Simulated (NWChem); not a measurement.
## CH4ClSi: GW calculation

- system: CH4ClSi, multiplicity 2, SMILES C[SiH]Cl
- method: G0W0 (KT2 (NWChem form))/MIDI!, UKS (NWChem 7.3.0)

The run did not end well. The geometry comes from this level: PBE0-D4/def2-TZVP.

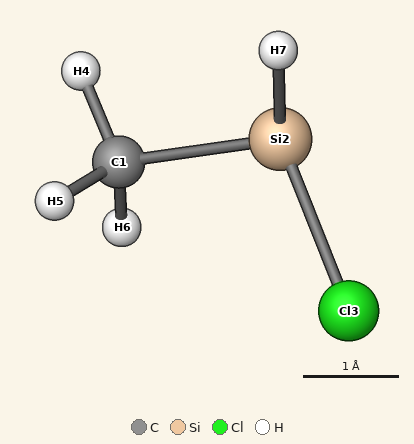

Figure 1. The input geometry (ball-and-stick view, seen at a tilt; atoms are numbered from 1 in the order of the input).

Input file
```
start test
title "CH4ClSi"
memory stack 880 mb heap 220 mb global 1100 mb

geometry noautosym nocenter noautoz
   load test.xyz
end

basis spherical bse
   * library "MIDI!"
end

basis "ri basis" spherical bse
   * library def2-universal-JKFIT
end

dft
   xc kt2
   mult 2
   grid medium
   convergence damp 98 ncydp 100 nodiis
   direct
   iterations 60
   print low
end

gw
   method analytic
   states alpha occ 1 vir 1
   states beta occ 1 vir 1
end

task dft gw
```

File test.xyz
```
7
CH4ClSi
C     -0.636800     0.463300    -0.329000
Si     1.003800    -0.393300    -0.087600
Cl     0.685200    -2.302900     0.627600
H     -0.475300     1.484500    -0.682800
H     -1.182000     0.503000     0.618400
H     -1.249200    -0.066600    -1.060300
H      1.854400     0.312100     0.913700
```

Run on 1 thread of Intel Xeon (Granite Rapids), 16 GiB of memory available, shared host.

Launch command:
```bash
nwchem test.nw > test.out
```

Output
```
Northwest Computational Chemistry Package (NWChem) 7.3.0
             --------------------------------------------------------

           Job information
           ---------------

    nwchem branch   = 7.3.0
    use scalapack   = T
    input           = test.nw
    prefix          = test.
    data base       = ./test.db
    status          = startup
    nproc           =        1

           Memory information
           ------------------

    heap     =     28835838 doubles =      220.0 Mbytes
    stack    =    115343355 doubles =      880.0 Mbytes
    global   =    144179200 doubles =     1100.0 Mbytes (distinct from heap & stack)
    total    =    288358393 doubles =     2200.0 Mbytes
    verify   = yes
    hardfail = no

           Directory information
           ---------------------

  0 permanent = .
  0 scratch   = .

                                NWChem Input Module
                                -------------------

                                      CH4ClSi
                                      -------

 Scaling coordinates for geometry "geometry" by  1.889725989
 (inverse scale =  0.529177249)

                             Geometry "geometry" -> ""
                             -------------------------

 Output coordinates in angstroms (scale by  1.889725989 to convert to a.u.)

  No.       Tag          Charge          X              Y              Z
 ---- ---------------- ---------- -------------- -------------- --------------
    1 C                    6.0000    -0.63680000     0.46330000    -0.32900000
    2 Si                  14.0000     1.00380000    -0.39330000    -0.08760000
    3 Cl                  17.0000     0.68520000    -2.30290000     0.62760000
    4 H                    1.0000    -0.47530000     1.48450000    -0.68280000
    5 H                    1.0000    -1.18200000     0.50300000     0.61840000
    6 H                    1.0000    -1.24920000    -0.06660000    -1.06030000
    7 H                    1.0000     1.85440000     0.31210000     0.91370000

      Atomic Mass
      -----------

      C                 12.000000
      Si                27.976930
      Cl                34.968850
      H                  1.007825

 Effective nuclear repulsion energy (a.u.)     137.4512872588

            Nuclear Dipole moment (a.u.)
            ----------------------------
        X                 Y               Z
 ---------------- ---------------- ----------------
    39.3605356983   -74.9138404475    13.7152532799

            XYZ format geometry
            -------------------
     7
 geometry
 C                    -0.63680000     0.46330000    -0.32900000
 Si                    1.00380000    -0.39330000    -0.08760000
 Cl                    0.68520000    -2.30290000     0.62760000
 H                    -0.47530000     1.48450000    -0.68280000
 H                    -1.18200000     0.50300000     0.61840000
 H                    -1.24920000    -0.06660000    -1.06030000
 H                     1.85440000     0.31210000     0.91370000

 ==============================================================================
                                internuclear distances
 ------------------------------------------------------------------------------
       center one      |      center two      | atomic units |  angstroms
 ------------------------------------------------------------------------------
    2 Si               |   1 C                |     3.52706  |     1.86644
    3 Cl               |   2 Si               |     3.90016  |     2.06388
    4 H                |   1 C                |     2.06500  |     1.09275
    5 H                |   1 C                |     2.06697  |     1.09379
    6 H                |   1 C                |     2.06199  |     1.09116
    7 H                |   2 Si               |     2.81798  |     1.49121
 ------------------------------------------------------------------------------
                         number of included internuclear distances:          6
 ==============================================================================

 ==============================================================================
                                 internuclear angles
 ------------------------------------------------------------------------------
        center 1       |       center 2       |       center 3       |  degrees
 ------------------------------------------------------------------------------
    2 Si               |   1 C                |   4 H                |   109.93
    2 Si               |   1 C                |   5 H                |   110.05
    2 Si               |   1 C                |   6 H                |   110.92
    4 H                |   1 C                |   5 H                |   108.67
    4 H                |   1 C                |   6 H                |   108.65
    5 H                |   1 C                |   6 H                |   108.57
    1 C                |   2 Si               |   3 Cl               |   109.50
    1 C                |   2 Si               |   7 H                |   111.79
    3 Cl               |   2 Si               |   7 H                |   107.04
 ------------------------------------------------------------------------------
                            number of included internuclear angles:          9
 ==============================================================================

 Summary of "ao basis" -> "" (spherical)
 ------------------------------------------------------------------------------
       Tag                 Description            Shells   Functions and Types
 ---------------- ------------------------------  ------  ---------------------
 *                           MIDI!                    on all atoms

 Summary of "ri basis" -> "" (spherical)
 ------------------------------------------------------------------------------
       Tag                 Description            Shells   Functions and Types
 ---------------- ------------------------------  ------  ---------------------
 *                    def2-universal-JKFIT            on all atoms

                                 NWChem GW Module
                                 ----------------

                                      CH4ClSi

                                 NWChem DFT Module
                                 -----------------

                                      CH4ClSi

                      Basis "ao basis" -> "ao basis" (spherical)
                      -----
  [basis functions not shown]

 Summary of "ao basis" -> "ao basis" (spherical)
 ------------------------------------------------------------------------------
       Tag                 Description            Shells   Functions and Types
 ---------------- ------------------------------  ------  ---------------------
 C                           MIDI!                   5        9   3s2p
 Si                          MIDI!                   8       18   4s3p1d
 Cl                          MIDI!                   8       18   4s3p1d
 H                           MIDI!                   2        2   2s

  Caching 1-el integrals
   Time after variat. SCF:      0.1
   Time prior to 1st pass:      0.1

           Memory utilization after 1st SCF pass:
           Heap Space remaining (MW):        0.00                 136
          Stack Space remaining (MW):      115.34           115342660

   convergence    iter        energy       DeltaE   RMS-Dens  Diis-err    time
 ---------------- ----- ----------------- --------- --------- ---------  ------
 d=98,ls=0.0          1   -792.8135690356 -9.30D+02  8.97D-03               0.5
                                                     6.92D-03
 d=98,ls=0.0          2   -792.8147433293 -1.17D-03  8.59D-03               0.8
                                                     6.56D-03
 d=98,ls=0.0          3   -792.8158424078 -1.10D-03  8.24D-03               1.3
                                                     6.22D-03
 d=98,ls=0.0          4   -792.8168743407 -1.03D-03  7.91D-03               1.6
                                                     5.90D-03
 d=98,ls=0.0          5   -792.8178450802 -9.71D-04  7.59D-03               2.0
                                                     5.61D-03
  Resetting Diis
 d=98,ls=0.0          6   -792.8187602668 -9.15D-04  7.30D-03               2.4
                                                     5.34D-03
 d=98,ls=0.0          7   -792.8196249069 -8.65D-04  7.02D-03               2.8
                                                     5.08D-03
 d=98,ls=0.0          8   -792.8204434542 -8.19D-04  6.76D-03               3.2
                                                     4.85D-03
 d=98,ls=0.0          9   -792.8212198785 -7.76D-04  6.51D-03               3.6
                                                     4.63D-03
 d=98,ls=0.0         10   -792.8219577253 -7.38D-04  6.27D-03               4.0
                                                     4.42D-03
 d=98,ls=0.0         11   -792.8226601674 -7.02D-04  6.05D-03               4.4
                                                     4.23D-03
 d=98,ls=0.0         12   -792.8233300482 -6.70D-04  5.84D-03               4.8
                                                     4.05D-03
 d=98,ls=0.0         13   -792.8239699192 -6.40D-04  5.64D-03               5.1
                                                     3.88D-03
 d=98,ls=0.0         14   -792.8245820759 -6.12D-04  5.45D-03               5.5
                                                     3.72D-03
 d=98,ls=0.0         15   -792.8251685852 -5.87D-04  5.27D-03               5.9
                                                     3.57D-03
 d=98,ls=0.0         16   -792.8257313112 -5.63D-04  5.09D-03               6.3
                                                     3.43D-03
 d=98,ls=0.0         17   -792.8262719377 -5.41D-04  4.93D-03               6.6
                                                     3.30D-03
 d=98,ls=0.0         18   -792.8267919882 -5.20D-04  4.77D-03               7.0
                                                     3.17D-03
 d=98,ls=0.0         19   -792.8272928423 -5.01D-04  4.62D-03               7.4
                                                     3.05D-03
 d=98,ls=0.0         20   -792.8277757523 -4.83D-04  4.48D-03               7.8
                                                     2.94D-03
 d=98,ls=0.0         21   -792.8282418556 -4.66D-04  4.34D-03               8.1
                                                     2.84D-03
 d=98,ls=0.0         22   -792.8286921872 -4.50D-04  4.21D-03               8.5
                                                     2.74D-03
 d=98,ls=0.0         23   -792.8291276903 -4.36D-04  4.08D-03               8.9
                                                     2.65D-03
 d=98,ls=0.0         24   -792.8295492257 -4.22D-04  3.96D-03               9.3
                                                     2.56D-03
 d=98,ls=0.0         25   -792.8299575801 -4.08D-04  3.84D-03               9.6
                                                     2.47D-03
 d=98,ls=0.0         26   -792.8303534765 -3.96D-04  3.73D-03              10.0
                                                     2.39D-03
 d=98,ls=0.0         27   -792.8307375691 -3.84D-04  3.63D-03              10.4
                                                     2.32D-03
 d=98,ls=0.0         28   -792.8311104673 -3.73D-04  3.52D-03              10.8
                                                     2.25D-03
 d=98,ls=0.0         29   -792.8314727282 -3.62D-04  3.43D-03              11.1
                                                     2.18D-03
 d=98,ls=0.0         30   -792.8318248654 -3.52D-04  3.33D-03              11.5
                                                     2.11D-03
 d=98,ls=0.0         31   -792.8321673526 -3.42D-04  3.24D-03              11.9
                                                     2.05D-03
 d=98,ls=0.0         32   -792.8325006275 -3.33D-04  3.15D-03              12.3
                                                     1.99D-03
 d=98,ls=0.0         33   -792.8328250954 -3.24D-04  3.07D-03              12.6
                                                     1.94D-03
 d=98,ls=0.0         34   -792.8331411318 -3.16D-04  2.99D-03              13.0
                                                     1.88D-03
 d=98,ls=0.0         35   -792.8334490859 -3.08D-04  2.91D-03              13.4
                                                     1.83D-03
 d=98,ls=0.0         36   -792.8337492821 -3.00D-04  2.83D-03              13.8
                                                     1.78D-03
 d=98,ls=0.0         37   -792.8340420230 -2.93D-04  2.76D-03              14.1
                                                     1.73D-03
 d=98,ls=0.0         38   -792.8343275910 -2.86D-04  2.69D-03              14.5
                                                     1.69D-03
 d=98,ls=0.0         39   -792.8346062503 -2.79D-04  2.62D-03              14.9
                                                     1.65D-03
 d=98,ls=0.0         40   -792.8348782480 -2.72D-04  2.55D-03              15.3
                                                     1.60D-03
 d=98,ls=0.0         41   -792.8351438166 -2.66D-04  2.49D-03              15.6
                                                     1.56D-03
 d=98,ls=0.0         42   -792.8354031740 -2.59D-04  2.43D-03              16.0
                                                     1.52D-03
 d=98,ls=0.0         43   -792.8356565257 -2.53D-04  2.37D-03              16.4
                                                     1.49D-03
 d=98,ls=0.0         44   -792.8359040655 -2.48D-04  2.31D-03              16.8
                                                     1.45D-03
 d=98,ls=0.0         45   -792.8361459765 -2.42D-04  2.25D-03              17.1
                                                     1.42D-03
 d=98,ls=0.0         46   -792.8363824316 -2.36D-04  2.20D-03              17.5
                                                     1.38D-03
 d=98,ls=0.0         47   -792.8366135950 -2.31D-04  2.15D-03              17.9
                                                     1.35D-03
 d=98,ls=0.0         48   -792.8368396225 -2.26D-04  2.09D-03              18.3
                                                     1.32D-03
 d=98,ls=0.0         49   -792.8370606621 -2.21D-04  2.04D-03              18.6
                                                     1.29D-03
 d=98,ls=0.0         50   -792.8372768549 -2.16D-04  2.00D-03              19.0
                                                     1.26D-03
 d=98,ls=0.0         51   -792.8374883351 -2.11D-04  1.95D-03              19.4
                                                     1.23D-03
 d=98,ls=0.0         52   -792.8376952310 -2.07D-04  1.90D-03              19.7
                                                     1.20D-03
 d=98,ls=0.0         53   -792.8378976654 -2.02D-04  1.86D-03              20.1
                                                     1.17D-03
 d=98,ls=0.0         54   -792.8380957557 -1.98D-04  1.82D-03              20.5
                                                     1.15D-03
 d=98,ls=0.0         55   -792.8382896143 -1.94D-04  1.77D-03              20.9
                                                     1.12D-03
 d=98,ls=0.0         56   -792.8384793492 -1.90D-04  1.73D-03              21.2
                                                     1.10D-03
 d=98,ls=0.0         57   -792.8386650643 -1.86D-04  1.69D-03              21.6
                                                     1.07D-03
 d=98,ls=0.0         58   -792.8388468593 -1.82D-04  1.66D-03              22.0
                                                     1.05D-03
 d=98,ls=0.0         59   -792.8390248303 -1.78D-04  1.62D-03              22.4
                                                     1.03D-03
 d=98,ls=0.0         60   -792.8391990699 -1.74D-04  1.58D-03              22.7
                                                     1.01D-03

      Calculation failed to converge
      ------------------------------

         Total DFT energy =     -792.839199069912
      One electron energy =    -1359.718879460244
           Coulomb energy =      492.000433953515
    Exchange-Corr. energy =      -62.572040822003
 Nuclear repulsion energy =      137.451287258820

 Numeric. integr. density =       40.999995460319

     Total iterative time =     22.7s

     --------------------------
     Expectation value of S2:
     --------------------------
      <S2> =      0.7588 (Exact =     0.7500)

                             ***********************
                             ***        GW       ***
                             ***********************

                           !!!       WARNING:       !!!
                           !!! DFT DID NOT CONVERGE !!!

 ------------------------------------------------------------------------
 task_gwmol: Energy failure                   0
 ------------------------------------------------------------------------
 ------------------------------------------------------------------------
  current input line :
    33: task dft gw
 ------------------------------------------------------------------------
 ------------------------------------------------------------------------
 This type of error is most commonly associated with calculations not reaching convergence criteria
 ------------------------------------------------------------------------

0:task_gwmol: Energy failure:Received an Error in Communication
  Errorcode: -1
```

What the run reported

| quantity | value |
| --- | --- |
| outcome | not converged |
| wall time | 23 s |
| peak memory | 0.11 GiB |

Some settings of this run were drawn to be unusual or wrong (damping set to 98). The run did not converge. Its last values are not results. Notes on the run: task_gwmol: Energy failure.
